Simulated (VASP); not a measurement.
# XPS shifts in Ta11Ag5

Wanted: the chemical shifts that photoemission would resolve in Ta11Ag5.

Main program and level: VASP 6.6.1; PBEsol; plane waves and PAW (Ta_pv, Ag), in the first sound run; inputs show where later runs differ.

### Step 1. Starting point

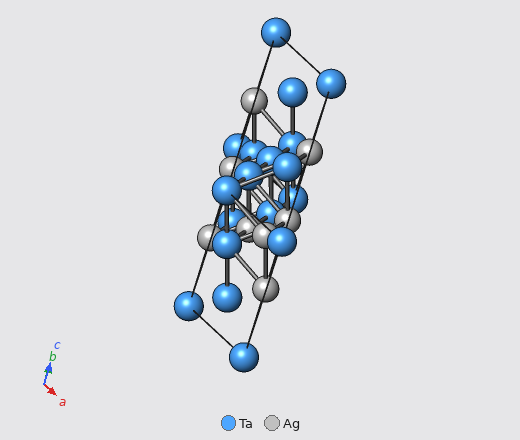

The starting structure, seen slightly off an axis (tantalum blue, silver light grey). Bonds to atoms that aren't drawn are left out. Some periodic images of atoms are drawn too.

### Step 2. Relaxation

The atoms are relaxed first inside the given cell, which is kept (ISIF = 0), since local probes depend on the positions.

File INCAR:

```
SYSTEM = Ta11Ag5
PREC = Normal
ENCUT = 330
EDIFF = 1E-05
NELM = 100
ISMEAR = 0
SIGMA = 0.1
LREAL = Auto
ALGO = Fast
GGA = PS
NBANDS = 109
LASPH = .TRUE.
LWAVE = .FALSE.
LCHARG = .FALSE.
KPAR = 4
NCORE = 2
IBRION = 2
NSW = 50
ISIF = 0
EDIFFG = -0.05
```

File POSCAR:

```
Ta11Ag5
1.0
   -3.3046902955      6.6093805909      0.0000000000
    9.9140708864     -6.6093805909      3.3046902955
    3.3046902955      6.6093805909     -3.3046902955
Ta Ag
11 5
Direct
    0.0000000000      0.0000000000      0.0000000000
    0.2500000000      0.5625000000      0.0625000000
    0.2500000000      0.8125000000      0.3125000000
    0.5000000000      0.1250000000      0.1250000000
    0.2500000000      0.0625000000      0.5625000000
    0.2500000000      0.3125000000      0.8125000000
    0.7500000000      0.6875000000      0.1875000000
    0.5000000000      0.6250000000      0.6250000000
    0.7500000000      0.9375000000      0.4375000000
    0.5000000000      0.8750000000      0.8750000000
    0.7500000000      0.4375000000      0.9375000000
    0.0000000000      0.2500000000      0.2500000000
    0.0000000000      0.5000000000      0.5000000000
    0.0000000000      0.7500000000      0.7500000000
    0.5000000000      0.3750000000      0.3750000000
    0.7500000000      0.1875000000      0.6875000000
```

File KPOINTS:

```
Automatic mesh
0
Gamma
6 3 3
0 0 0
```

PAW data sets: Ta_pv and Ag (PBE family, release 64).

Command:

```
mpirun -np 8 vasp_std
```

Output:

```text
[banner, memory and clock lines left out]
running    8 mpi-ranks, on    1 nodes
 distrk:  each k-point on    2 cores,    4 groups
 distr:  one band on    2 cores,    1 groups

 POSCAR found type information on POSCAR TaAg
 POSCAR found :  2 types and      16 ions
|                                                                             |
|               ----> ADVICE to this user running VASP <----                  |
|                                                                             |
|     You enforced a specific xc type in the INCAR file but a different       |
|     [... a line on the potential file left out ...]
|     I HOPE YOU KNOW WHAT YOU ARE DOING!                                     |
|                                                                             |

 LDA part: xc-table for (Slater+PW92), standard interpolation
 POSCAR, INCAR and KPOINTS ok, starting setup
 FFT: planning ... GRIDC
 FFT: planning ... GRID_SOFT
 FFT: planning ... GRID
 WAVECAR not read
 entering main loop
       N       E                     dE             d eps       ncg     rms          rms(c)
DAV:   1     0.144081604746E+04    0.14408E+04   -0.72164E+04  6296   0.120E+03
DAV:   2    -0.811895117814E+02   -0.15220E+04   -0.14620E+04  6607   0.398E+02
DAV:   3    -0.160986485814E+03   -0.79797E+02   -0.75658E+02  7431   0.849E+01
DAV:   4    -0.163450146888E+03   -0.24637E+01   -0.24109E+01  7184   0.134E+01
DAV:   5    -0.163539810711E+03   -0.89664E-01   -0.89387E-01  7720   0.214E+00    0.468E+01
RMM:   6    -0.153864900127E+03    0.96749E+01   -0.63236E+01  6146   0.207E+01    0.259E+01
RMM:   7    -0.150486661354E+03    0.33782E+01   -0.90353E+00  6104   0.886E+00    0.121E+01
RMM:   8    -0.150160366654E+03    0.32629E+00   -0.42966E+00  6137   0.502E+00    0.218E+00
RMM:   9    -0.150053349956E+03    0.10702E+00   -0.93126E-01  6904   0.217E+00    0.117E+00
RMM:  10    -0.150037434287E+03    0.15916E-01   -0.18150E-01  7122   0.871E-01    0.946E-01
RMM:  11    -0.150026668186E+03    0.10766E-01   -0.56156E-02  6533   0.594E-01    0.561E-01
RMM:  12    -0.150026050910E+03    0.61728E-03   -0.25000E-02  6668   0.389E-01    0.241E-01
RMM:  13    -0.150025806587E+03    0.24432E-03   -0.57915E-03  6651   0.190E-01    0.113E-01
RMM:  14    -0.150025921811E+03   -0.11522E-03   -0.21366E-03  7778   0.919E-02    0.851E-02
RMM:  15    -0.150025930154E+03   -0.83423E-05   -0.35956E-04  7056   0.458E-02    0.423E-02
RMM:  16    -0.150025936665E+03   -0.65111E-05   -0.99361E-05  5943   0.243E-02
   1 F= -.15002594E+03 E0= -.14998711E+03  d E =-.150026E+03
 curvature:   0.00 expect dE= 0.000E+00 dE for cont linesearch  0.000E+00
 trial: gam= 0.00000 g(F)=  0.266E+00 g(S)=  0.000E+00 ort = 0.000E+00 (trialstep = 0.100E+01)
 search vector abs. value=  0.266E+00
 bond charge predicted
       N       E                     dE             d eps       ncg     rms          rms(c)
DAV:   1    -0.149904875101E+03    0.12106E+00   -0.51979E+01  6194   0.263E+01    0.142E+00
RMM:   2    -0.150178210790E+03   -0.27334E+00   -0.31083E+00  6283   0.697E+00    0.682E-01
RMM:   3    -0.150221038791E+03   -0.42828E-01   -0.43927E-01  6613   0.248E+00    0.534E-01
RMM:   4    -0.150225561941E+03   -0.45231E-02   -0.75972E-02  7232   0.893E-01    0.361E-01
RMM:   5    -0.150225680719E+03   -0.11878E-03   -0.14826E-02  6773   0.437E-01    0.203E-01
RMM:   6    -0.150225774532E+03   -0.93813E-04   -0.39774E-03  7145   0.203E-01    0.102E-01
RMM:   7    -0.150225801808E+03   -0.27276E-04   -0.10230E-03  6913   0.963E-02    0.710E-02
RMM:   8    -0.150225810335E+03   -0.85266E-05   -0.30927E-04  7170   0.498E-02    0.356E-02
RMM:   9    -0.150225811732E+03   -0.13977E-05   -0.71032E-05  5589   0.247E-02
   2 F= -.15022581E+03 E0= -.15018800E+03  d E =-.199875E+00
[... from here on, the cycles between the ionic steps are left out ...]
   3 F= -.15029018E+03 E0= -.15025357E+03  d E =-.264243E+00
   4 F= -.15034445E+03 E0= -.15030933E+03  d E =-.542745E-01
   5 F= -.15035729E+03 E0= -.15032301E+03  d E =-.671083E-01
   6 F= -.15035765E+03 E0= -.15032352E+03  d E =-.674672E-01
   7 F= -.15037404E+03 E0= -.15034051E+03  d E =-.163923E-01
   8 F= -.15038074E+03 E0= -.15034774E+03  d E =-.230898E-01
   9 F= -.15037558E+03 E0= -.15034375E+03  d E =-.179343E-01
  10 F= -.15038177E+03 E0= -.15034908E+03  d E =-.241214E-01
  11 F= -.15038921E+03 E0= -.15035672E+03  d E =-.744254E-02
  12 F= -.15039040E+03 E0= -.15035801E+03  d E =-.862969E-02
 curvature:  -1.86 expect dE=-0.263E-02 dE for cont linesearch -0.390E-05
 trial: gam= 0.23357 g(F)=  0.141E-02 g(S)=  0.000E+00 ort = 0.137E-03 (trialstep = 0.189E+01)
 search vector abs. value=  0.196E-02
 bond charge predicted
       N       E                     dE             d eps       ncg     rms          rms(c)
DAV:   1    -0.150386900377E+03    0.34981E-02   -0.17559E+00  6184   0.437E+00    0.216E-01
RMM:   2    -0.150391332623E+03   -0.44322E-02   -0.51889E-02  6291   0.956E-01    0.109E-01
RMM:   3    -0.150391800767E+03   -0.46814E-03   -0.70521E-03  6600   0.344E-01    0.792E-02
RMM:   4    -0.150391860526E+03   -0.59759E-04   -0.13061E-03  7076   0.125E-01    0.507E-02
RMM:   5    -0.150391856862E+03    0.36640E-05   -0.27882E-04  6720   0.612E-02    0.263E-02
RMM:   6    -0.150391855933E+03    0.92889E-06   -0.72000E-05  6108   0.291E-02
  13 F= -.15039186E+03 E0= -.15035938E+03  d E =-.145775E-02
 trial-energy change:   -0.001458  1 .order   -0.001373   -0.002724   -0.000022
 step:   1.9008(harm=  1.9033)  dis= 0.00681  next Energy=  -150.391856 (dE=-0.146E-02)
 reached required accuracy - stopping structural energy minimisation
```

It took 5 min on 8 MPI ranks of Intel Xeon 6975P-C (Granite Rapids), shared host; peak memory 2.4 GiB; 40 min of CPU time.

Lines that name or quote the potential files are left out of all logs, and their timing lines are given in words.

OUTCAR, selected parts (step 2):

```text
ion  position               nearest neighbor table
   1  0.000  0.000  0.000-  11 2.86   2 2.86   7 2.86   6 2.86   9 2.86   5 2.86  16 2.86   3 2.86
                             4 3.30  10 3.30  14 3.30  12 3.30  13 3.30  13 3.30
   2  0.250  0.562  0.062-   1 2.86   4 2.86  12 2.86  10 2.86  13 2.86   8 2.86  14 2.86  15 2.86
                            11 3.30   7 3.30   3 3.30   6 3.30   5 3.30   5 3.30
   3  0.250  0.812  0.312-  12 2.86  15 2.86  13 2.86   4 2.86  14 2.86  10 2.86   8 2.86   1 2.86
                             9 3.30   7 3.30   5 3.30   2 3.30   6 3.30   6 3.30
   4  0.500  0.125  0.125-   2 2.86   7 2.86  11 2.86   3 2.86  16 2.86   5 2.86   6 2.86   9 2.86
                            12 3.30   1 3.30  10 3.30  15 3.30   8 3.30   8 3.30
   5  0.250  0.062  0.562-  13 2.86   8 2.86  15 2.86  14 2.86   4 2.86   1 2.86  12 2.86  10 2.86
                             9 3.30  16 3.30   3 3.30   6 3.30   2 3.30   2 3.30
   6  0.250  0.312  0.812-  14 2.86  10 2.86   8 2.86   1 2.86  15 2.86  12 2.86   4 2.86  13 2.86
                            11 3.30  16 3.30   5 3.30   2 3.30   3 3.30   3 3.30
   7  0.750  0.688  0.188-   4 2.86  12 2.86  15 2.86   1 2.86   8 2.86  14 2.86  10 2.86  13 2.86
                             3 3.30   2 3.30  11 3.30   9 3.30  16 3.30  16 3.30
   8  0.500  0.625  0.625-   5 2.86  16 2.86   9 2.86   6 2.86   2 2.86   7 2.86  11 2.86   3 2.86
                            13 3.30  14 3.30  15 3.30  10 3.30   4 3.30   4 3.30
   9  0.750  0.938  0.438-  15 2.86  13 2.86  12 2.86   8 2.86   1 2.86  10 2.86   4 2.86  14 2.86
                             5 3.30   3 3.30  16 3.30   7 3.30  11 3.30  11 3.30
  10  0.500  0.875  0.875-   6 2.86  11 2.86  16 2.86   2 2.86   3 2.86   9 2.86   7 2.86   5 2.86
                             1 3.30  14 3.30   8 3.30   4 3.30  15 3.30  15 3.30
  11  0.750  0.438  0.938-  10 2.86   1 2.86  14 2.86   4 2.86  15 2.86  13 2.86   8 2.86  12 2.86
                             6 3.30   2 3.30  16 3.30   7 3.30   9 3.30   9 3.30
  12  0.000  0.250  0.250-   7 2.86   3 2.86   9 2.86   2 2.86  16 2.86   6 2.86  11 2.86   5 2.86
                             4 3.30  15 3.30  13 3.30   1 3.30  14 3.30  14 3.30
  13  0.000  0.500  0.500-   9 2.86   5 2.86  16 2.86   3 2.86   2 2.86  11 2.86   7 2.86   6 2.86
                             8 3.30  15 3.30  12 3.30  14 3.30   1 3.30   1 3.30
  14  0.000  0.750  0.750-  16 2.86   6 2.86  11 2.86   5 2.86   3 2.86   7 2.86   2 2.86   9 2.86
                            10 3.30   8 3.30  13 3.30   1 3.30  12 3.30  12 3.30
  15  0.500  0.375  0.375-   3 2.86   9 2.86   7 2.86   5 2.86  11 2.86   6 2.86   2 2.86  16 2.86
                            12 3.30  13 3.30   8 3.30   4 3.30  10 3.30  10 3.30
  16  0.750  0.188  0.688-   8 2.86  14 2.86  13 2.86  10 2.86   4 2.86  12 2.86   1 2.86  15 2.86
                             5 3.30   6 3.30  11 3.30   9 3.30   7 3.30   7 3.30

  LATTYP: Found a base centered monoclinic cell.
 ALAT       =    13.2187611819
 B/A-ratio  =     0.5000000000
 C/A-ratio  =     0.5590169944
 COS(beta)  =    -0.4472135955

 Subroutine GETGRP returns: Found  1 space group operations
 (whereof  1 operations were pure point group operations)

The static configuration has the point symmetry C_1 .

 Found     28 irreducible k-points:

   k-points           NKPTS =     28   k-points in BZ     NKDIM =     28   number of bands    NBANDS=    109

   dimension x,y,z NGX =    36 NGY =   56 NGZ =   36
   dimension x,y,z NGXF=    72 NGYF=  112 NGZF=   72

   ENCUT  =  330.0 eV  24.25 Ry    4.92 a.u.  10.95 18.32 11.99*2*pi/ulx,y,z

   NELECT =     176.0000    total number of electrons

 k-points in reciprocal lattice and weights: Automatic mesh
   0.00000000  0.00000000  0.00000000       0.019
   0.16666667  0.00000000  0.00000000       0.037
  -0.16666667  0.33333333 -0.33333333       0.037
   0.33333333  0.00000000 -0.00000000       0.037
  -0.33333333 -0.33333333  0.33333333       0.037
   0.50000000  0.00000000  0.00000000       0.019
  -0.00000000  0.33333333 -0.00000000       0.037
   0.00000000 -0.00000000 -0.33333333       0.037
   0.16666667  0.33333333 -0.00000000       0.037
[...]
0.50000000 -0.33333333  0.33333333       0.037
  -0.16666667 -0.33333333  0.33333333       0.037

 average (electrostatic) potential at core
       1 -35.3785       2 -35.9655       3 -35.9440       4 -35.3211       5 -35.9752
       6 -35.9977       7 -35.9978       8 -35.3765       9 -35.9692      10 -35.3054
      11 -35.9696      12 -73.1672      13 -73.2832      14 -73.1872      15 -73.1923
      16 -73.1392

 E-fermi :   6.3983

 k-point     1 :       0.0000    0.0000    0.0000
  band No.  band energies     occupation
    ...
     85       5.7611      2.00000
     86       5.9165      2.00000
     87       6.1014      1.99997
     88       6.2404      1.97446
     89       6.3803      1.20111
     90       6.4950      0.17118
     91       6.6943      0.00003
     92       6.9215      0.00000
     93       7.1476      0.00000
     94       7.2192      0.00000
    ...

 k-point     2 :       0.1667    0.0000    0.0000
  band No.  band energies     occupation
    ...
     85       5.7705      2.00000
     86       5.9421      2.00000
     87       6.0518      2.00000
     88       6.1323      1.99983
     89       6.2985      1.84157
     90       6.5255      0.07190
     91       6.6883      0.00004
     92       6.8169      0.00000
     93       7.0749      0.00000
     94       7.3245      0.00000
    ...

 k-point     3 :      -0.1667    0.3333   -0.3333
  band No.  band energies     occupation
    ...
     85       5.8125      2.00000
     86       5.9431      2.00000
     87       6.0198      2.00000
     88       6.2196      1.98850
     89       6.3672      1.33941
     90       6.4526      0.44235
     91       6.7236      0.00000
     92       6.8727      0.00000
     93       7.0302      0.00000
     94       7.2191      0.00000
    ...

  energy-cutoff  :      330.00
  volume of cell :      288.72
      direct lattice vectors                 reciprocal lattice vectors
    -3.304690295  6.609380591  0.000000000     0.000000000  0.151300108  0.302600217
     9.914070886 -6.609380591  3.304690295     0.075650054  0.037825027  0.151300108
     3.304690295  6.609380591 -3.304690295     0.075650054  0.037825027 -0.151300108

 POSITION                                       TOTAL-FORCE (eV/Angst)
 -----------------------------------------------------------------------------------
      6.62262     -0.03145      3.26982         0.007186     -0.027199      0.006016
      4.96997     -1.72977      1.71717        -0.018592     -0.014858      0.000975
      8.23915     -1.74928      1.71819        -0.001874     -0.009004     -0.005066
      0.05897      3.35731     -0.02896         0.015961      0.018435      0.026595
      1.68909      4.94391     -1.72034         0.004963     -0.007433      0.011589
      4.94086      5.00582     -1.78779         0.009051     -0.003805     -0.003120
      5.03429      1.69480      1.70447        -0.008981     -0.023462     -0.004697
      6.56777      3.36285      0.01742        -0.000722      0.005785     -0.028010
      8.15501      1.69073      1.65412        -0.005562     -0.008790     -0.007235
      9.88999      3.25265      0.02064        -0.011780      0.012851      0.015090
      4.89763      8.36648     -1.59062         0.006059      0.010788     -0.007118
      3.32454      0.06146      0.01468        -0.018588      0.024536     -0.003973
      3.29168      6.55815      0.00653         0.011486      0.012533      0.002184
      9.87702      0.00691      0.02753         0.000244      0.013494      0.014959
      3.35239      3.23528     -0.05102         0.015496     -0.007360     -0.014694
      1.70625      8.23982     -1.66713        -0.004347      0.003491     -0.003493
 -----------------------------------------------------------------------------------
    total drift:                                0.013511      0.026266     -0.006740

  FREE ENERGIE OF THE ION-ELECTRON SYSTEM (eV)
  ---------------------------------------------------
  free  energy   TOTEN  =      -150.3918559332 eV

  energy  without entropy=     -150.3268975296  energy(sigma->0) =     -150.35937673

 reached required accuracy - stopping structural energy minimisation

[... 3 further parts left out ...]
```

CONTCAR:

```
Ta11Ag5
   1.00000000000000
    -3.3046902954999999    6.6093805908999999    0.0000000000000000
     9.9140708863999993   -6.6093805908999999    3.3046902954999999
     3.3046902954999999    6.6093805908999999   -3.3046902954999999
  Ta              Ag
    11     5
Direct
     0.9846911226032201    0.9945370158175150    0.0050877200386328
     0.2579009893427031    0.5703577820466482    0.0507427010501275
     0.2552579585343667    0.8170880303814455    0.2971638919565583
     0.4991968800544619    0.1270692607025264    0.1358338648534563
     0.2274377618566895    0.0544953400370388    0.5750710397934440
     0.2163954386007868    0.2926286459446927    0.8336144285479771
     0.7721961009828897    0.7028366302145777    0.1870639339827805
     0.5140706109902279    0.6266874267340349    0.6214159302536175
     0.7563444293647609    0.9311475003869699    0.4306112351454839
     0.4983730832683749    0.8743333489674837    0.8680872612681129
     0.7845257987434222    0.4463066503203806    0.9276296935556115
     0.0137396795162754    0.2560471147305723    0.2516060872075236
     0.9942227373479127    0.4980653230732923    0.4960907521724727
     0.0093752509550864    0.7516233145497643    0.7432934915228808
     0.4740603320923048    0.3682639392679360    0.3837016665997636
     0.7422118257465167    0.1885126768251214    0.6929863020515570
```

The k-mesh is coarse for a metal. The PAW data sets were made with PBE, which is usual practice but a small mismatch for other functionals.

The steps of the relaxation:

| step | energy less that of the first step (eV) | largest force (eV/Å) |
| --- | --- | --- |
| 1 | 0.0000 | 0.9447 |
| 2 | -0.1999 | 0.5672 |
| 3 | -0.2642 | 0.5533 |
| 4 | -0.3185 | 0.2401 |
| 5 | -0.3314 | 0.2034 |
| 6 | -0.3317 | 0.2074 |
| 7 | -0.3481 | 0.1702 |
| 8 | -0.3548 | 0.1687 |
| 9 | -0.3496 | 0.2907 |
| 10 | -0.3558 | 0.1706 |
| 11 | -0.3633 | 0.0754 |
| 12 | -0.3645 | 0.0772 |
| 13 | -0.3659 | 0.0361 |

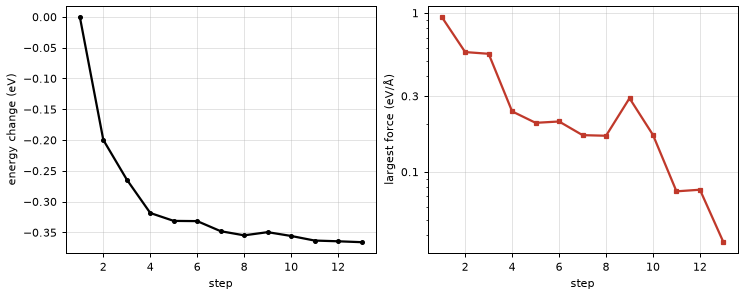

Energy and largest force along the relaxation.

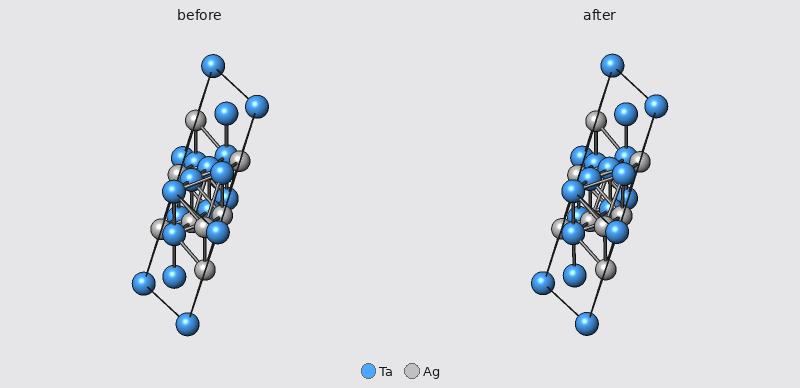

The structure before and after the relaxation, drawn at the same scale. Bonds to atoms that aren't drawn are left out.

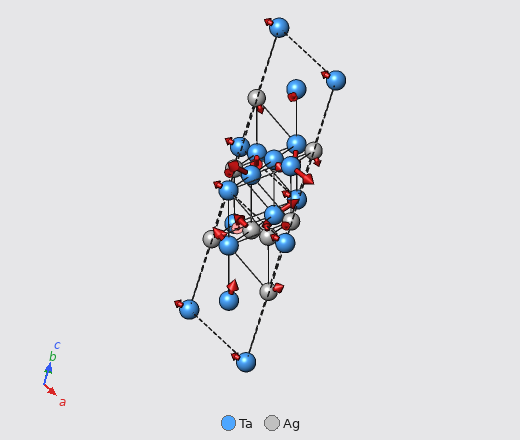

Displacements in the relaxation, exaggerated; the longest in the cell stands for 0.14 Å. Bonds to atoms that aren't drawn are left out. Some periodic images of atoms are drawn too.

The atoms that moved most (Å):

| atom | dx | dy | dz | length |
| --- | --- | --- | --- | --- |
| Ta6 | -0.016 | 0.049 | -0.135 | 0.145 |
| Ta11 | -0.059 | 0.105 | 0.062 | 0.135 |
| Ta3 | -0.023 | -0.097 | 0.066 | 0.119 |
| Ta9 | -0.107 | 0.038 | 0.002 | 0.113 |
| Ta7 | 0.077 | 0.042 | 0.052 | 0.102 |
| Ta2 | 0.013 | -0.077 | 0.065 | 0.102 |
| Ag15 | 0.048 | -0.069 | -0.051 | 0.098 |
| Ta4 | 0.059 | 0.053 | -0.029 | 0.084 |

Final coordinates:

```xyz
16
Lattice="-3.3047 6.6094 0.0000 9.9141 -6.6094 3.3047 3.3047 6.6094 -3.3047" Properties=species:S:1:pos:R:3 pbc="T T T"
Ta    0.0132   -0.0314   -0.0349
Ta    4.9700   -1.7298    1.7172
Ta    8.2392   -1.7493    1.7182
Ta    0.0590    3.3573   -0.0290
Ta    1.6891    4.9439   -1.7203
Ta    4.9409    5.0058   -1.7878
Ta    5.0343    1.6948    1.7045
Ta    6.5678    3.3628    0.0174
Ta    8.1550    1.6907    1.6541
Ta    9.8900    3.2527    0.0206
Ta    4.8976    8.3665   -1.5906
Ag    3.3245    0.0615    0.0147
Ag    6.5964   -0.0512    0.0065
Ag    9.8770    0.0069    0.0275
Ag    3.3524    3.2353   -0.0510
Ag    1.7063    8.2398   -1.6671
```

Numbers from this step:

- free energy (TOTEN): -150.3919 eV
- energy at zero smearing: -150.3594 eV
- Fermi energy: 6.398 eV

At PBEsol, with these data sets, the largest force is down to 0.036 eV/Å.

(Continued in part 2 of 4.)

[Lines on the potential files, build, host, timing and source positions are cut from VASP's logs without a mark.]

[Logs are printed without paths, hosts, clocks, repeated set-up lines and the standing remarks that a program may print on its own settings, such as how far it seeks lower states.]

[Hosts, paths, dates, database ids (printed as entryN), source tags and the programs' standing remarks are cut or masked in the printed files.]
